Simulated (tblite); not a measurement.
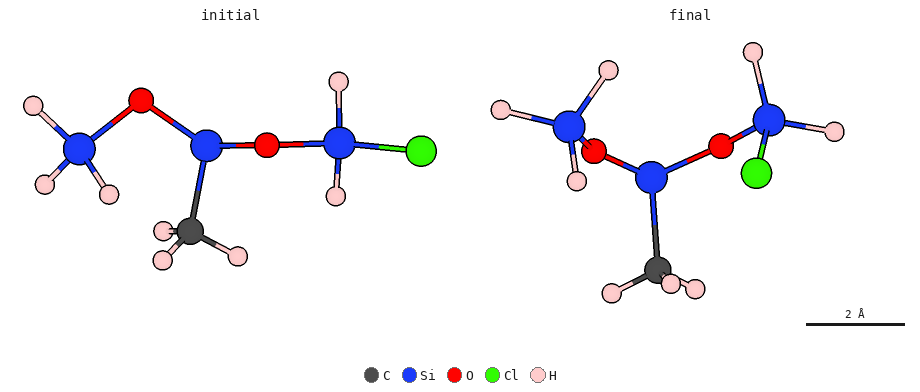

The structure of CH₈ClO₂Si₃ (multiplicity 2) before (left) and after (right) a relaxation, at one scale.

A ball-and-stick model, seen at a tilt.

Computed with GFN2-xTB geometry optimisation, gas phase in tblite. 

### Summarise the run.

After 204 geometry steps the energy has fallen by 156.0 kJ/mol. The largest move after the best rigid fit is that of the Cl atom, 2.67 Å. Largest moves by element: Cl 2.67 Å, H 2.46 Å, O 1.82 Å, Si 1.30 Å, C 0.95 Å. Some distances before and after: Si–Si 2.736 → 3.149 Å, Si–Si 2.777 → 3.144 Å, O–Si 1.728 → 1.611 Å, O–Si 1.740 → 1.639 Å. Bond angles that change, for instance: Si–O–Si 104.1° → 151.3°, Si–O–Si 110.6° → 150.7°, O–Si–H 113.9° → 102.6°. Among other motions, groups turn about O–Si by about 150°, O–Si by about 105°, O–Si by about 65°.

The GFN2-xTB geometry optimisation behind this (15 atoms in its input) took 2 s (wall time) on one thread of Arm Neoverse V1, with a peak memory of 0.17 GiB. The host was shared, so the time is rough.
